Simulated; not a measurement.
## Single-point calculation of MoSe₂

MoSe₂ (slab, 6 atoms in the cell), computed with DFT, PBE, dispersion d3bj, plane waves, PAW, PAW set soft_1, no spin polarisation.

Figures and captions count atoms from 1; the log counts them from 0 in places.

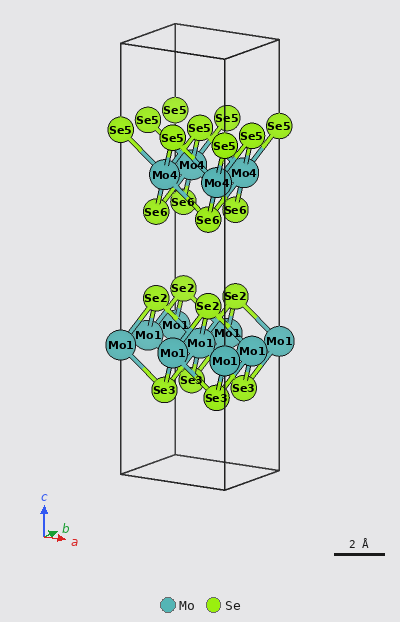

*The structure as given in the input (ball-and-stick view of the 2 × 2 repeat of the cell, with the vacuum cut short, seen slightly off an axis; atoms are numbered from 1 in the order of the input).*

Near neighbours in the crystal (not all of them lie inside the picture): Mo has 6 Se at 2.55 Å; Se has 3 Mo at 2.55 Å.

Input:
```yaml
crystal:
  lattice:
    - [3.2339994092, 0.0, 0.0]
    - [-1.6169997046, 2.8007256441, 0.0]
    - [0.0, 0.0, 24.4440465864]
  atoms:
    - { symbol: Mo, position: [0.0, 0.0, 0.2551137196] }
    - { symbol: Se, position: [0.3333333333, 0.6666666667, 0.3261335338] }
    - { symbol: Se, position: [0.6666666667, 0.3333333333, 0.1840939054] }
    - { symbol: Mo, position: [-0.3333333333, 0.3333333333, 0.5407465942] }
    - { symbol: Se, position: [0.0, 1.0, 0.6117664084] }
    - { symbol: Se, position: [0.3333333333, 0.6666666667, 0.46972678] }
basis:
  ecutwfc: "400 eV"
  xc_grid: 1
kpoints:
  mp_grid: { grid: [12, 12, 1], shift: [0.5, 0.5, 0.0] }
hamiltonian:
  xc: pbe
  pseudopotentials: { kind: paw, paw: { folder: soft_1 } }
  dispersion: d3bj
scf:
  occupations: { method: gaussian, width: 0.1 }
output:
  forces: true
  eigenvalues: true
efield:
  axis: 3
  dipole_correction: true
  ramp_width: 0.04
```

Machine: 2 threads of Intel Xeon @ 2.50GHz (Skylake/Cascade Lake), 32 GiB of memory available, shared host.

Command:
```bash
dft run input.yaml --threads 2 --pin off --max-ram 6144MiB --backend cpu --events-out ev --progress --plain --runs-dir out
```

What the program printed:
```
Warning: basis.ecutwfc = 400 eV is below the records' recommended 420 eV, and the density's cutoff is lower with it unless basis.ecutrho_ratio is high enough to keep the records' density cutoff: compare with a run at a higher cutoff
Warning: crystal.symmetry: narrowed to the stabiliser of the k-point mesh — unitary ops 6 → 2; excluded 4 operations that carry a point of the 12×12×1 mesh (shift [0.5, 0.5, 0]) off the mesh (the run samples exactly the mesh kpoints.mp_grid names, as under crystal.symmetry.detect: false, and its converged state has the mesh's symmetry, not the crystal's; ε∞, the Born charges and the force constants of a linear response (`dielectric:` by the response, `phonons.method: dfpt`) are averaged over those of the crystal's operations that the state keeps within a tolerance, where `mesh_tensors`, `unaveraged_element` or `gamma_mean_max_change_ev_ang2` stands beside them; a row that `dielectric.field_direction` solves alone is averaged likewise, with nothing beside; a Γ-centred mesh of equal divisions is mapped onto itself by every operation and keeps the whole group, as does a half-shifted one under kpoints.further_shifts: images)
Engine: dft, x86_64-unknown-linux-gnu
Pseudopotentials: kind: paw
Pseudopotential: Mo, paw, valence charge 14, recommended cutoff 420 eV (normal), [file]
Pseudopotential: Se, paw, valence charge 16, recommended cutoff 420 eV (normal), [file]
Functional definition: PBE
  parameter kappa = 0.804
  parameter beta = 0.06672455060314922
  exchange = pbe_x(kappa = kappa, mu = beta*pi^2/3)
  correlation = pbe_c(beta = beta)
Crystal: 6 atoms, lattice volume = 221.403 Å³
Basis set: ecut = 400 eV, 3955 PW (Γ)
Bands: 56, of which v1, the nominal top of the filled ones, is band 46 counted from 1 (45 counted from 0)
Symmetry: 2 space group operations
k-points: 42 of 144 (time reversal used)
Non-local potential: Mo, projectors of the file, l = 0: 3, l = 1: 2, l = 2: 2, l = 3: 1
Non-local potential: Se, projectors of the file, l = 0: 2, l = 1: 2, l = 2: 3, l = 3: 1
PAW form: soft (Blöchl's): semilocal exchange-correlation on the pseudo side does not see the compensation charge
PAW one-centre angular grid: Mo, 590 points (default); XC on 64 Gauss nodes
PAW one-centre angular grid: Se, 590 points (default); XC on 64 Gauss nodes
Initial density: superposition of atomic densities (neutral atoms: chi_scale 0, normalization atom)
Initial wavefunctions: pseudopotential atomic-orbital guess
Functional: x = pbe(κ = 0.804, μ = 0.2195149727645171), c = pbe(β = 0.06672455060314922)
SCF iter   1: F=—  HF=-31795.415532 eV  |F-HF|=—  |Δ(HF+E_count)|=         —  Δρ=5.10e-2  dr2=8.99e0  ethr=3.10e-3  p=0.000 e·Å  D=1.14e-5 V/Å  ΔV_dip=-0.00 eV  dr2_dipole=7.90e-7  V_vac-E_F(+/−)=5.13/5.13 eV  ⟨swp⟩=9.1  Hψ=9524  notcnv=0
efield: sawtooth ramp at fractional position 0.8779 (placed from the atoms, in the widest stretch of the axis that holds none; the zero of the levels goes with the place), width 0.0400; the density the first Hamiltonian is built on has a dipole p = 0.000 e·Å; the dipole correction subtracts the counter field D = 1.14e-5 V/Å, which shifts the + side's vacuum level by -0.00 eV against the − side's; the planar-averaged density in the ramp window peaks in size at 1.6e-5 e/Å³
preconditioner: auto → LDOS  [metal: Δε(μ)=0.060 eV  Ē_g=8.887 eV  σ=0.100 eV  W_gap=0.32  n_scr=48 (ndim 8)  ℏωp=15.0 eV  f_vac=0.443  D(μ)=2.19/eV (n_scr^D=10)  β→1.0]
SCF iter   2: F=—  HF=-31794.655806 eV  |F-HF|=—  |Δ(HF+E_count)|=   7.60e-1  Δρ=4.43e-2  dr2=6.94e0  ethr=3.10e-3  p=0.000 e·Å  D=1.43e-4 V/Å  ΔV_dip=-0.00 eV  dr2_dipole=1.62e-6  V_vac-E_F(+/−)=4.50/4.51 eV  ⟨swp⟩=3.0  Hψ=5497  notcnv=0  defer=100
SCF iter   3: F=—  HF=-31793.510602 eV  |F-HF|=—  |Δ(HF+E_count)|=    1.15e0  Δρ=7.06e-3  dr2=2.32e-1  ethr=3.10e-3  p=-0.000 e·Å  D=-3.68e-5 V/Å  ΔV_dip=0.00 eV  dr2_dipole=1.05e-7  V_vac-E_F(+/−)=4.54/4.54 eV  ⟨swp⟩=2.9  Hψ=4441  notcnv=0  defer=114
SCF iter   4: F=—  HF=-31793.485102 eV  |F-HF|=—  |Δ(HF+E_count)|=   2.55e-2  Δρ=1.34e-3  dr2=1.11e-2  ethr=2.52e-4  p=-0.000 e·Å  D=-3.18e-6 V/Å  ΔV_dip=0.00 eV  dr2_dipole=3.97e-11  V_vac-E_F(+/−)=4.62/4.62 eV  ⟨swp⟩=2.0  Hψ=3136  notcnv=0  defer=112
SCF iter   5: F=—  HF=-31793.482345 eV  |F-HF|=—  |Δ(HF+E_count)|=   2.76e-3  Δρ=4.01e-4  dr2=2.41e-4  ethr=1.21e-5  p=0.000 e·Å  D=9.29e-7 V/Å  ΔV_dip=-0.00 eV  dr2_dipole=1.72e-7  V_vac-E_F(+/−)=4.57/4.57 eV  ⟨swp⟩=3.2  Hψ=4771  notcnv=0  defer=112
SCF iter   6: F=—  HF=-31793.482518 eV  |F-HF|=—  |Δ(HF+E_count)|=   1.73e-4  Δρ=6.78e-5  dr2=9.15e-6  ethr=2.62e-7  p=0.000 e·Å  D=5.65e-6 V/Å  ΔV_dip=-0.00 eV  dr2_dipole=9.34e-12  V_vac-E_F(+/−)=4.56/4.56 eV  ⟨swp⟩=2.1  Hψ=2953  notcnv=0  defer=112
SCF iter   7: F=—  HF=-31793.482423 eV  |F-HF|=—  |Δ(HF+E_count)|=   9.52e-5  Δρ=1.69e-5  dr2=9.80e-7  ethr=9.95e-9  p=0.000 e·Å  D=9.07e-6 V/Å  ΔV_dip=-0.00 eV  dr2_dipole=6.01e-10  V_vac-E_F(+/−)=4.56/4.56 eV  ⟨swp⟩=2.0  Hψ=3655  notcnv=0  defer=112
SCF iter   8: F=-31793.482423 eV  HF=-31793.482423 eV  |F-HF|=5.20e-8  |Δ(HF+E_count)|=   3.61e-8  Δρ=4.84e-6  dr2=8.85e-8  ethr=1.09e-10  p=0.000 e·Å  D=6.39e-6 V/Å  ΔV_dip=-0.00 eV  dr2_dipole=6.46e-11  V_vac-E_F(+/−)=4.56/4.56 eV  ⟨swp⟩=12.1  Hψ=12859  notcnv=0
SCF 1 converged in 8 iterations: F = -31793.482423 eV  dr2 = 8.85e-8
  greatest PAW one-centre occupation: 1.000 electrons in one spin orbital (limit 2), on the Se atom at site 5 (counted from 0), in its partial waves of l = 2
SCF converged after 8 iterations
Free energy (F): -31793.482423 eV
Harris-Foulkes:  -31793.482423 eV  (|F-HF|=5.20e-8)
Internal energy: -31793.472120 eV  (E = F + TS)
E sigma→0 (E₀):  -31793.477272 eV
Entropy (-TS):   -0.010303 eV (-1.717 meV/atom)
Fermi energy:    4.773019 eV
Dipole field:    D = -0.000004 V/Å  (p = -0.000005 e·Å, saw-weighted, corrected)
Work function:   Φ+ = 4.5587 eV   Φ− = 4.5585 eV
Levels:          The Fermi level and band energies are counted from a zero that moves with the ramp; work functions are not
--- Per-component energies (eV) ---
  E_band       = -2367.641233
  E_kinetic    = 1288.320432
  E_local      = -86466.180362  (includes V_loc(G=0)·N_el)
  E_nonlocal   = -1118.799932
  E_hartree    = 42901.537451
  E_xc         = -693.656686
  E_vxc        = -802.098196  (∫ρ·V_xc dr)
  E_paw        = -14944.168029  (= ΣΔE_a)
  E_vpaw       = -1071.975722  (= ΣTr[D̂ρ^β])
  E_aug_tail   = -0.001284  (compensation charges beyond the density's cutoff)
  E_efield     = 0.000000  (sawtooth field / dipole correction)
  E_vefield    = 0.000000  (∫n·V_field dr)
  E_ewald      = 27241.878925
  E_disp       = -2.402635  (pairwise vdW)
  E_smearing   = -0.010303  (= −TS)
  E_closure    = 0.000000  (closes the sum)
  Σ components = -31793.482423   (vs F -31793.482423, Δ=0.00e0)
--- Forces (eV/Å), atoms counted from 1 ---
  atom   1  Mo    -0.00004738     0.00002735     0.03596968
  atom   2  Se    -0.00347594     0.00200684    -0.06475198
  atom   3  Se     0.00319165    -0.00184270     0.01786042
  atom   4  Mo     0.00004874    -0.00002814    -0.03612825
  atom   5  Se    -0.00318889     0.00184111    -0.01754527
  atom   6  Se     0.00347603    -0.00200689     0.06501332
  max |Σ_I F_I| component: 4.18e-4 eV/Å
--- Band table (eV; the first three rows and the last of 42) ---
  k-point 0: bands = ["-56.8001", "-56.8000", "-43.4436", "-43.4435", "-43.4434", "-43.4433", "-43.4354", "-43.4353", "-43.4352", "-43.4351", "-43.3955", "-43.3952", "-43.3952", "-43.3949", "-43.3947", "-43.3946", "-43.3945", "-43.3944", "-43.3793", "-43.3785", "-43.3755", "-43.3754", "-30.9195", "-30.9194", "-30.7760", "-30.7759", "-30.7667", "-30.7666", "-10.2769", "-10.1906", "-9.5006", "-9.3863", "-1.5949", "-1.2010", "0.9039", "1.3381", "1.8504", "1.8585", "1.9945", "2.4218", "3.1932", "3.6108", "3.8475", "3.8541", "3.8571", "3.9269", "5.2771", "5.3921", "5.5753", "5.6271", "7.6840", "7.8008", "8.0073", "8.0934", "8.8285", "9.0030"]
  k-point 1: bands = ["-56.7955", "-56.7954", "-43.4436", "-43.4435", "-43.4426", "-43.4425", "-43.4354", "-43.4352", "-43.4344", "-43.4342", "-43.3956", "-43.3954", "-43.3954", "-43.3952", "-43.3949", "-43.3947", "-43.3947", "-43.3946", "-43.3789", "-43.3781", "-43.3751", "-43.3750", "-30.9093", "-30.9092", "-30.8242", "-30.8242", "-30.7781", "-30.7780", "-10.0214", "-9.9341", "-9.3578", "-9.2489", "-1.2649", "-0.8632", "0.3961", "0.7112", "1.9237", "1.9319", "2.0984", "2.4233", "2.7075", "2.8899", "3.4013", "3.5006", "3.5475", "3.8292", "5.1155", "5.2897", "5.6886", "5.7463", "7.0161", "7.2298", "7.8097", "7.9056", "9.1928", "9.3774"]
  k-point 2: bands = ["-56.7886", "-56.7885", "-43.4436", "-43.4434", "-43.4413", "-43.4412", "-43.4354", "-43.4352", "-43.4332", "-43.4330", "-43.3961", "-43.3959", "-43.3957", "-43.3955", "-43.3951", "-43.3950", "-43.3949", "-43.3947", "-43.3783", "-43.3775", "-43.3745", "-43.3744", "-30.8994", "-30.8994", "-30.8908", "-30.8907", "-30.7955", "-30.7954", "-9.5991", "-9.5103", "-9.1190", "-9.0192", "-0.7854", "-0.3958", "-0.0288", "0.2159", "1.0784", "1.1153", "1.8654", "1.9220", "2.2875", "2.6579", "3.1110", "3.2187", "3.4890", "3.6521", "5.0078", "5.2321", "5.7353", "5.8321", "6.8076", "7.1729", "7.7637", "7.8727", "9.7750", "9.9667"]
  k-point 41: bands = ["-56.7727", "-56.7726", "-43.4436", "-43.4435", "-43.4384", "-43.4383", "-43.4354", "-43.4352", "-43.4302", "-43.4300", "-43.3977", "-43.3974", "-43.3960", "-43.3958", "-43.3958", "-43.3956", "-43.3949", "-43.3948", "-43.3769", "-43.3761", "-43.3731", "-43.3730", "-31.0630", "-31.0630", "-30.8576", "-30.8576", "-30.8301", "-30.8300", "-8.6314", "-8.5551", "-8.1443", "-8.0567", "-1.9808", "-1.9133", "-0.7354", "-0.6060", "0.0456", "0.3294", "1.4172", "1.4384", "1.7244", "2.2112", "2.5171", "2.7134", "3.7109", "3.7799", "5.9481", "5.9509", "6.1383", "6.3270", "7.9095", "8.0427", "8.3074", "8.5372", "9.4064", "9.5798"]
```

Key numbers:

- outcome: converged
- electrons treated: 92
- free energy: −31793.4824 eV
- Fermi energy: 4.773 eV
- gap on the k-point mesh: none (metallic)
- largest force (length of the vector): 0.065 eV/Å
- wall time: 20 s (CPU time 39 s)
- peak memory: 0.69 GiB

Remarks:

Settings chosen away from the usual ones: kpoints.mp_grid.shift set to [0.5, 0.5, 0.0]; basis.xc_grid set to 1; basis.ecutwfc set to 400 eV (from 420). These settings are looser than, or depart from, a standard set-up, so the numbers are not reference values for this system. The program warns: the cutoff is below the recommended one; the k-point mesh lowers the symmetry that the run can use.
